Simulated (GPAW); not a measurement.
# Cl-GaAs-Cl chair monolayer in an electric field

Wanted: the out-of-plane polarisability of Cl-GaAs-Cl chair monolayer.

Calculated with GPAW 26.7.0; GPAW, PAW setups; layer in a repeated cell with vacuum, relaxation of atoms and in-plane cell, in the first sound run; inputs show where later runs differ.

### 1. The starting structure

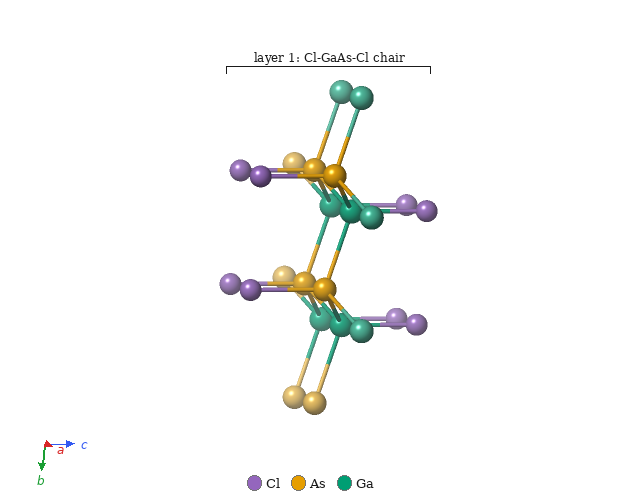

Start, viewed from the side, with the c axis across the page; chlorine purple, arsenic orange, gallium teal. 2×2×1 cells are drawn. Some periodic images of atoms are drawn too.

The cell holds 4 atoms: 2 Cl, 1 As and 1 Ga. Its edges and angles: a = 3.977 Å, b = 3.977 Å, c = 19.253 Å, α = 90.0°, β = 90.0°, γ = 120.0°. Vacuum lies along c.

### 2. Relaxation

Forces are removed first; all later runs use this geometry.

File run.py:

```python
import json
import numpy as np
from ase import Atoms
from ase.filters import FrechetCellFilter
from ase.optimize import BFGS
from gpaw import GPAW, PW

slab = Atoms(
    ['Cl', 'As', 'Ga', 'Cl'],
    positions=[
        [1.98825, 1.14792, 7.00000],
        [1.98825, 1.14792, 9.21000],
        [-0.00000, 2.29583, 10.01333],
        [-0.00000, 2.29583, 12.25333]],
    cell=[[3.9765, 0.0, 0.0], [-1.98825, 3.44375, 0.0], [0.0, 0.0, 19.2533]],
    pbc=[True, True, True])

slab.calc = GPAW(mode=PW(600), xc='PBE', kpts={'size': (9, 9, 1), 'gamma': True},
                 occupations={'name': 'fermi-dirac', 'width': 0.05}, nbands='200%',
                 convergence={'density': 1e-05}, maxiter=200,
                 symmetry={'tolerance': 1e-3}, txt='slab.txt')
result = {}
# The in-plane cell is free; stress needs a cell that repeats along all three vectors
path = []
opt = BFGS(FrechetCellFilter(slab, mask=[1, 1, 0, 0, 0, 1]), maxstep=0.2)
opt.attach(lambda: path.append((slab.get_potential_energy(), slab.positions.tolist(), slab.get_forces().tolist())))
result['relaxed'] = bool(opt.run(fmax=0.02, steps=45))
result['path'] = path
result['cell'] = slab.cell.tolist()
print('in-plane lattice', slab.cell.cellpar().round(4)[[0, 1, 5]])
energy = slab.get_potential_energy()
fermi = slab.calc.get_fermi_level()
v = slab.calc.get_electrostatic_potential().mean((0, 1)) - fermi
n = slab.calc.get_pseudo_density().mean((0, 1))
L = slab.cell[2, 2]
z = np.arange(len(v)) * L / len(v)
low, high = slab.positions[:, 2].min(), slab.positions[:, 2].max()
below, above = np.interp([low - 4.8, high + 4.8], z, v)
slopes = [np.interp(x, z, np.gradient(v, z)) for x in (low - 4.8, high + 4.8)]
eps = np.array([[slab.calc.get_eigenvalues(k, s) for k in range(len(slab.calc.get_ibz_k_points()))]
                for s in range(slab.calc.get_number_of_spins())]) - fermi
top, bottom = eps[eps < 0].max(), eps[eps > 0].min()
dipole = slab.get_dipole_moment()[2]
print(f'energy {energy:.4f} eV, Fermi level {fermi:.4f} eV, dipole {dipole:.5f} e A')
print(f'potential 4.8 A off the faces, from the Fermi level: lower {below:.4f} eV, upper {above:.4f} eV')
print(f'slope of the potential there: lower {slopes[0]:.5f}, upper {slopes[1]:.5f} eV/A')
print(f'nearest levels on the mesh: {top:.4f} and {bottom:.4f} eV')
print('magnetic moment', round(slab.get_magnetic_moment(), 3))
result.update(energy=energy, fermi=fermi, dipole=dipole, below=below, above=above, slopes=slopes, edges=[top, bottom],
              z=z.tolist(), v=v.tolist(), n=n.tolist(), positions=slab.positions.tolist(),
              forces=slab.get_forces(apply_constraint=False).tolist(), moments=slab.get_magnetic_moments().tolist())
json.dump(result, open('result.json', 'w'))
```

Command:

```console
OMP_NUM_THREADS=1 OPENBLAS_NUM_THREADS=1 python run.py
```

Output:

```text
Step          Energy          fmax
BFGS:    0      -13.457370        0.880865
BFGS:    1      -13.491478        0.655926
BFGS:    2      -13.535115        0.620158
BFGS:    3      -13.548717        0.604110
BFGS:    4      -13.634823        0.117228
BFGS:    5      -13.636340        0.116760
BFGS:    6      -13.637538        0.100182
BFGS:    7      -13.639219        0.058910
BFGS:    8      -13.640208        0.031126
BFGS:    9      -13.640346        0.007535
in-plane lattice [  4.203   4.203 120.   ]
energy -13.6403 eV, Fermi level -3.1831 eV, dipole -0.12194 e A
potential 4.8 A off the faces, from the Fermi level: lower 6.0984 eV, upper 6.4388 eV
slope of the potential there: lower -0.07482, upper -0.07484 eV/A
nearest levels on the mesh: -0.3759 and 0.3262 eV
magnetic moment 0.0
```

Elapsed: 7.8 min, on 1 thread of Arm Neoverse V1, shared host; peak memory 0.41 GiB.

Numbers from this step:

```yaml
dipole_along_the_normal: -0.1219 e·Å
levels_nearest_the_fermi_level_on_the_mesh: -0.3759, 0.3262 eV from the Fermi level
```

Table of electrostatic potential energy of an electron (without an applied field's), less the Fermi level, planar mean by z:

```tsv
z (Å)	electrostatic potential energy of an electron (without an applied field's), less the Fermi level, planar mean (eV)
0	6.27
2	6.12
4	5.97
6	5.17
8	2.92
10	-9.35
12	-4.99
14	6.61
16	6.51
18	6.36
```

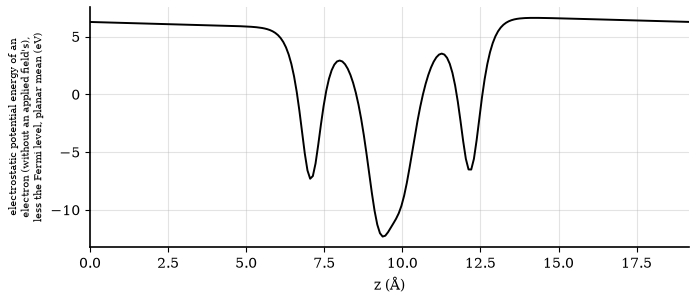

Electrostatic potential energy of an electron (without an applied field's), less the Fermi level, planar mean, plotted against z.

The pseudo valence density, planar mean oscillates, so the rows of the table below give means over windows of 1 Å about each position, cut where the curve ends. Its maxima inside the range that stand out by 2 % of the span (Å: e/Å³): 6.9: 0.311, 7.2: 0.306, 8.9: 0.211, 9.6: 0.286, 10.5: 0.137, 11.9: 0.308, 12.4: 0.308. Its minima: 7.0: 0.295, 8.3: 0.110, 9.1: 0.197, 10.1: 0.110, 11.0: 0.0983, 12.2: 0.291.

The pseudo valence density, planar mean by z; means over each step:

```tsv
z (Å)	pseudo valence density, planar mean (e/Å³)
3	1.8e-6
4	6.1e-5
5	0.00212
6	0.0706
7	0.289
8	0.156
9	0.203
10	0.175
11	0.124
12	0.284
13	0.129
14	0.00557
15	1.6e-4
16	5.2e-6
```

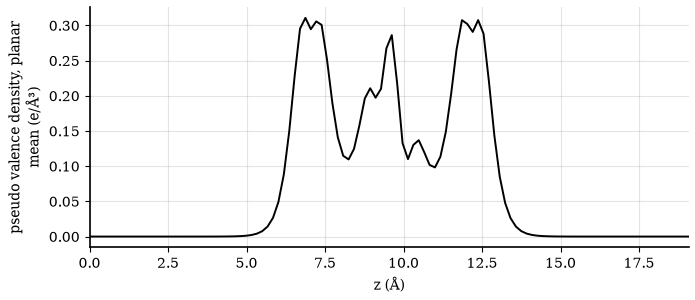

Pseudo valence density, planar mean against z.

The relaxation lowered the energy of the cell by 0.183 eV (energies extrapolated to zero smearing; the optimiser's log prints free energies). The largest force left on a free atom is 0.0037 eV/Å.

### 3. Plane waves, PBE

With the geometry fixed, the planar mean of the potential gives the vacuum level on each side.

This step: GPAW, PAW setups; slab in vacuum (GPAW 26.7.0).

The cell differs from the one that the last finished run ended in (c 19.253 → 19.104 Å).

run.py: that of step 2 with these lines changed.

```diff
@@ -3,4 +3,2 @@
 from ase import Atoms
-from ase.filters import FrechetCellFilter
-from ase.optimize import BFGS
 from gpaw import GPAW, PW
@@ -10,22 +8,15 @@
     positions=[
-        [1.98825, 1.14792, 7.00000],
-        [1.98825, 1.14792, 9.21000],
-        [-0.00000, 2.29583, 10.01333],
-        [-0.00000, 2.29583, 12.25333]],
-    cell=[[3.9765, 0.0, 0.0], [-1.98825, 3.44375, 0.0], [0.0, 0.0, 19.2533]],
-    pbc=[True, True, True])
+        [2.10148, 1.21330, 7.00000],
+        [2.10148, 1.21330, 9.19691],
+        [0.00000, 2.42658, 9.91847],
+        [0.00000, 2.42658, 12.10444]],
+    cell=[[4.20297, 0.0, 0.0], [-2.10148, 3.63988, 0.0], [0.0, 0.0, 19.1044]],
+    pbc=[True, True, False])
 
-slab.calc = GPAW(mode=PW(600), xc='PBE', kpts={'size': (9, 9, 1), 'gamma': True},
+slab.calc = GPAW(mode=PW(400), xc='PBE', kpts={'size': (9, 9, 1), 'gamma': True},
                  occupations={'name': 'fermi-dirac', 'width': 0.05}, nbands='200%',
                  convergence={'density': 1e-05}, maxiter=200,
+                 poissonsolver={'dipolelayer': 'xy'},
                  symmetry={'tolerance': 1e-3}, txt='slab.txt')
 result = {}
-# The in-plane cell is free; stress needs a cell that repeats along all three vectors
-path = []
-opt = BFGS(FrechetCellFilter(slab, mask=[1, 1, 0, 0, 0, 1]), maxstep=0.2)
-opt.attach(lambda: path.append((slab.get_potential_energy(), slab.positions.tolist(), slab.get_forces().tolist())))
-result['relaxed'] = bool(opt.run(fmax=0.02, steps=45))
-result['path'] = path
-result['cell'] = slab.cell.tolist()
-print('in-plane lattice', slab.cell.cellpar().round(4)[[0, 1, 5]])
 energy = slab.get_potential_energy()
```

Output:

```text
energy -13.5773 eV, Fermi level -3.1618 eV, dipole -0.08568 e A
potential 4.8 A off the faces, from the Fermi level: lower 5.7658 eV, upper 6.7778 eV
slope of the potential there: lower 0.00001, upper 0.00002 eV/A
nearest levels on the mesh: -0.3777 and 0.3277 eV
magnetic moment 0.0
```

Elapsed: 26 s, on 1 thread; peak memory 0.22 GiB.

Numbers from this step:

| Quantity | Value |
| --- | --- |
| dipole along the normal | -0.08568 e·Å |
| levels nearest the Fermi level on the mesh | -0.3777, 0.3277 eV from the Fermi level |
| upper work function | 6.778 eV |
| lower work function | 5.766 eV |
| upper ionisation energy | 7.155 eV |

Electrostatic potential energy of an electron (without an applied field's), less the Fermi level, planar mean against z:

```tsv
z (Å)	electrostatic potential energy of an electron (without an applied field's), less the Fermi level, planar mean (eV)
0	6.27
2	5.77
4	5.77
6	4.93
8	2.83
10	-8.65
12	-5.93
14	6.74
16	6.78
18	6.78
```

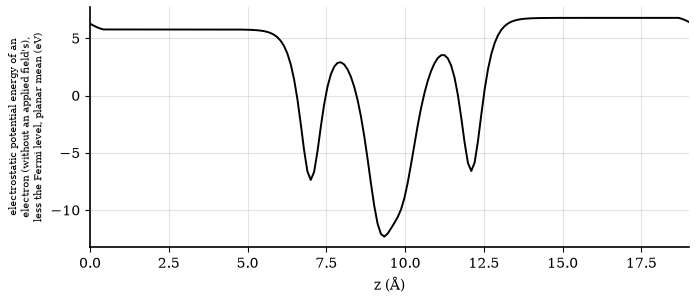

Electrostatic potential energy of an electron (without an applied field's), less the Fermi level, planar mean against z.

The pseudo valence density, planar mean oscillates, so the rows of the table below give means over windows of 1 Å about each position, cut where the curve ends. Its maxima inside the range that stand out by 2 % of the span (Å: e/Å³): 6.8: 0.312, 7.2: 0.309, 8.9: 0.209, 9.6: 0.288, 10.4: 0.138, 11.9: 0.310, 12.3: 0.307. Its minima: 7.0: 0.294, 8.1: 0.111, 9.1: 0.196, 10.0: 0.115, 10.8: 0.0987, 12.1: 0.290.

Pseudo valence density, planar mean against z; means over each step:

```tsv
z (Å)	pseudo valence density, planar mean (e/Å³)
3	2.6e-6
4	8.2e-5
5	0.00281
6	0.0865
7	0.288
8	0.150
9	0.212
10	0.165
11	0.131
12	0.287
13	0.112
14	0.00455
15	1.3e-4
16	3.8e-6
```

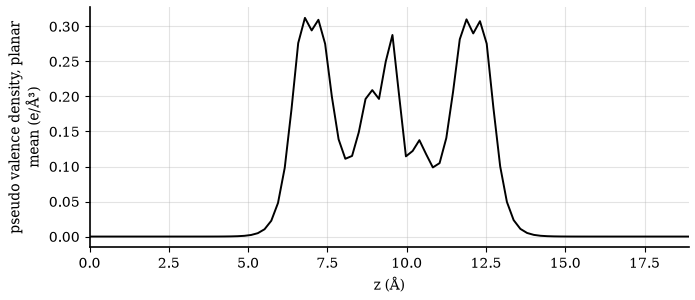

Pseudo valence density, planar mean against z.

The layer is gapped, so the Fermi level lies somewhere inside the gap, set by smearing and numerics, and these work functions are no property of the material; the band edges below the vacuum level are. The potential is flat to 2.0e-5 eV/Å where it is read, so the vacuum is wide enough.

### 4. In a field

A uniform field along the normal polarises the slab; the atoms stay fixed, so this is the electronic response alone.

run.py: that of step 3 with these lines changed.

```diff
@@ -4,2 +4,3 @@
 from gpaw import GPAW, PW
+from gpaw.external import ConstantElectricField
 
@@ -19,2 +20,3 @@
                  poissonsolver={'dipolelayer': 'xy'},
+                 external=ConstantElectricField(-0.2, [0, 0, 1]),
                  symmetry={'tolerance': 1e-3}, txt='slab.txt')
```

Output:

```text
energy -13.6041 eV, Fermi level -3.1555 eV, dipole -0.18244 e A
potential 4.8 A off the faces, from the Fermi level: lower 5.1867 eV, upper 7.3447 eV
slope of the potential there: lower 0.00002, upper 0.00003 eV/A
nearest levels on the mesh: -0.3730 and 0.3237 eV
magnetic moment 0.0
```

Wall time 66 s (1 thread); peak memory 0.32 GiB.

This step gave:

| Item | Value |
| --- | --- |
| dipole along the normal | -0.1824 e·Å |
| levels nearest the Fermi level on the mesh | -0.3730, 0.3237 eV from the Fermi level |
| potential below the slab, the applied field's own ramp left out | 5.187 eV from the Fermi level |
| potential above the slab, the applied field's own ramp left out | 7.345 eV from the Fermi level |

The electrostatic potential energy of an electron (without an applied field's), less the Fermi level, planar mean by z:

```tsv
z (Å)	electrostatic potential energy of an electron (without an applied field's), less the Fermi level, planar mean (eV)
0	6.27
1	5.19
2	5.19
3	5.19
4	5.19
5	5.17
6	4.37
7	-7.76
8	2.56
9	-9.37
10	-8.57
11	3.34
12	-5.53
13	6.03
14	7.30
15	7.34
16	7.34
17	7.34
18	7.34
```

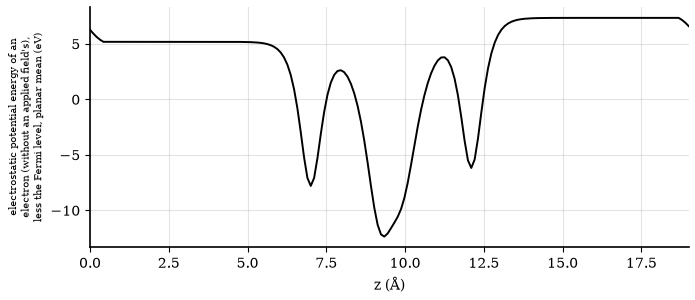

Electrostatic potential energy of an electron (without an applied field's), less the Fermi level, planar mean against z.

Force by atom:

```tsv
atom	x (eV/Å)	y (eV/Å)	z (eV/Å)	size
Cl1	0.0000	0.0000	0.0399	0.0399
As2	0.0000	-0.0001	-0.0401	0.0401
Ga3	0.0000	0.0001	-0.0526	0.0526
Cl4	0.0000	0.0000	0.0525	0.0525
```

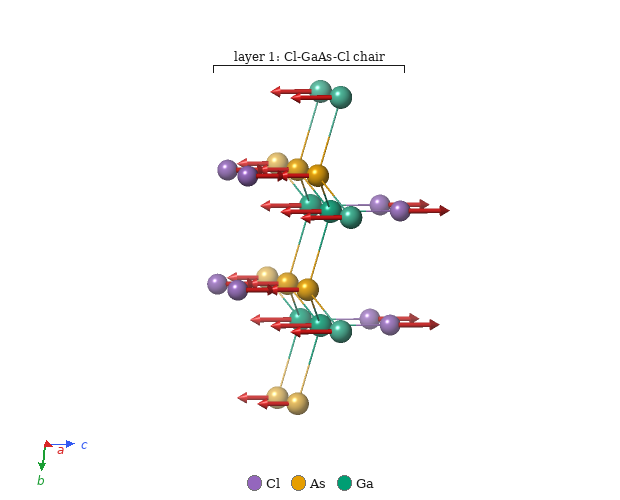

Force as arrows, the longest 0.0526 eV/Å. 2×2×1 cells are drawn. Some periodic images of atoms are drawn too.

The dipole is now -0.182 e Å, against -0.086 in the run without a field.

### 5. Field on

run.py: that of step 4 with these lines changed.

```diff
@@ -20,3 +20,3 @@
                  poissonsolver={'dipolelayer': 'xy'},
-                 external=ConstantElectricField(-0.2, [0, 0, 1]),
+                 external=ConstantElectricField(-0.1, [0, 0, 1]),
                  symmetry={'tolerance': 1e-3}, txt='slab.txt')
```

Output:

```text
energy -13.5883 eV, Fermi level -3.1586 eV, dipole -0.13401 e A
potential 4.8 A off the faces, from the Fermi level: lower 5.4760 eV, upper 7.0611 eV
slope of the potential there: lower 0.00001, upper 0.00003 eV/A
nearest levels on the mesh: -0.3755 and 0.3258 eV
magnetic moment 0.0
```

Wall time 66 s (1 thread); peak memory 0.32 GiB.

This step gave:

```
dipole along the normal                                         : -0.1340 e·Å
levels nearest the Fermi level on the mesh                      : -0.3755, 0.3258 eV from the Fermi level
potential below the slab, the applied field's own ramp left out : 5.476 eV from the Fermi level
potential above the slab, the applied field's own ramp left out : 7.061 eV from the Fermi level
```

The electrostatic potential energy of an electron (without an applied field's), less the Fermi level, planar mean by z:

```tsv
z (Å)	electrostatic potential energy of an electron (without an applied field's), less the Fermi level, planar mean (eV)
0	6.27
2	5.48
4	5.48
6	4.65
8	2.69
10	-8.61
12	-5.73
14	7.02
16	7.06
18	7.06
```

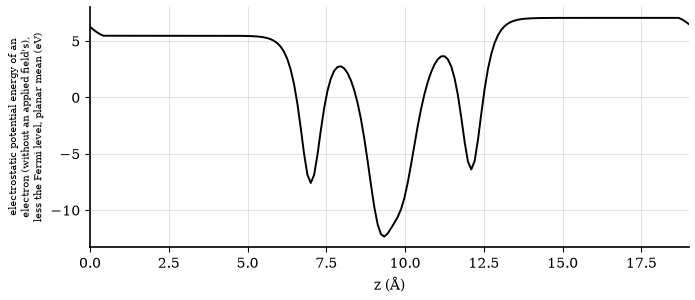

Electrostatic potential energy of an electron (without an applied field's), less the Fermi level, planar mean against z.

The dipole is now -0.134 e Å, against -0.086 in the run without a field.

### 6. Field on

run.py: that of step 5 with these lines changed.

```diff
@@ -20,3 +20,3 @@
                  poissonsolver={'dipolelayer': 'xy'},
-                 external=ConstantElectricField(-0.1, [0, 0, 1]),
+                 external=ConstantElectricField(-0.05, [0, 0, 1]),
                  symmetry={'tolerance': 1e-3}, txt='slab.txt')
```

Output:

```text
energy -13.5822 eV, Fermi level -3.1602 eV, dipole -0.10979 e A
potential 4.8 A off the faces, from the Fermi level: lower 5.6208 eV, upper 6.9194 eV
slope of the potential there: lower 0.00001, upper 0.00002 eV/A
nearest levels on the mesh: -0.3767 and 0.3268 eV
magnetic moment 0.0
```

The job ended after 66 s (1 thread; peak memory 0.32 GiB).

### 7. Field on

run.py: that of step 6 with these lines changed.

```diff
@@ -20,3 +20,3 @@
                  poissonsolver={'dipolelayer': 'xy'},
-                 external=ConstantElectricField(-0.05, [0, 0, 1]),
+                 external=ConstantElectricField(0.05, [0, 0, 1]),
                  symmetry={'tolerance': 1e-3}, txt='slab.txt')
```

Output:

```text
energy -13.5736 eV, Fermi level -3.1634 eV, dipole -0.06133 e A
potential 4.8 A off the faces, from the Fermi level: lower 5.9108 eV, upper 6.6362 eV
slope of the potential there: lower 0.00001, upper 0.00002 eV/A
nearest levels on the mesh: -0.3788 and 0.3285 eV
magnetic moment 0.0
```

Run time: 66 s. Hardware: 1 thread; peak memory 0.32 GiB.

The electrostatic potential energy of an electron (without an applied field's), less the Fermi level, planar mean by z:

```tsv
z (Å)	electrostatic potential energy of an electron (without an applied field's), less the Fermi level, planar mean (eV)
0	6.27
1	5.91
2	5.91
3	5.91
4	5.91
5	5.89
6	5.06
7	-7.22
8	2.89
9	-9.24
10	-8.68
11	3.05
12	-6.03
13	5.37
14	6.60
15	6.64
16	6.64
17	6.64
18	6.64
```

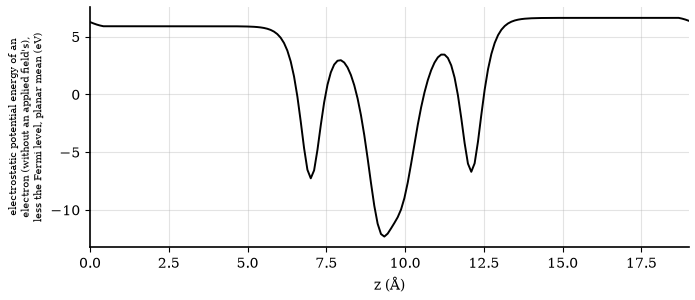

Electrostatic potential energy of an electron (without an applied field's), less the Fermi level, planar mean, plotted against z.

### 8. Field on

run.py: that of step 7 with these lines changed.

```diff
@@ -20,3 +20,3 @@
                  poissonsolver={'dipolelayer': 'xy'},
-                 external=ConstantElectricField(0.05, [0, 0, 1]),
+                 external=ConstantElectricField(0.1, [0, 0, 1]),
                  symmetry={'tolerance': 1e-3}, txt='slab.txt')
```

Output:

```text
energy -13.5712 eV, Fermi level -3.1651 eV, dipole -0.03709 e A
potential 4.8 A off the faces, from the Fermi level: lower 6.0560 eV, upper 6.4946 eV
slope of the potential there: lower 0.00000, upper 0.00002 eV/A
nearest levels on the mesh: -0.3797 and 0.3292 eV
magnetic moment 0.0
```

Elapsed: 66 s, on 1 thread; peak memory 0.32 GiB.

Table of electrostatic potential energy of an electron (without an applied field's), less the Fermi level, planar mean by z:

```tsv
z (Å)	electrostatic potential energy of an electron (without an applied field's), less the Fermi level, planar mean (eV)
0	6.28
2	6.06
4	6.06
6	5.20
8	2.96
10	-8.70
12	-6.13
14	6.46
16	6.49
18	6.49
```

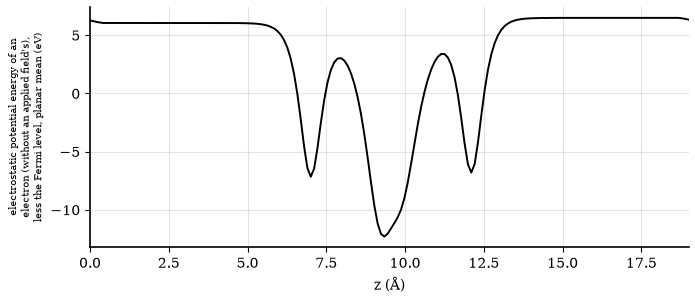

Electrostatic potential energy of an electron (without an applied field's), less the Fermi level, planar mean, plotted against z.

The dipole is now -0.0371 e Å, against -0.086 in the run without a field.

(Part 1 of 2 ends here.)

[Logs are printed without paths, hosts, clocks, repeated set-up lines and the standing remarks that a program may print on its own settings, such as how far it seeks lower states.]

[Hosts, paths, dates, database ids (printed as entryN), source tags and the programs' standing remarks are cut or masked in the printed files.]
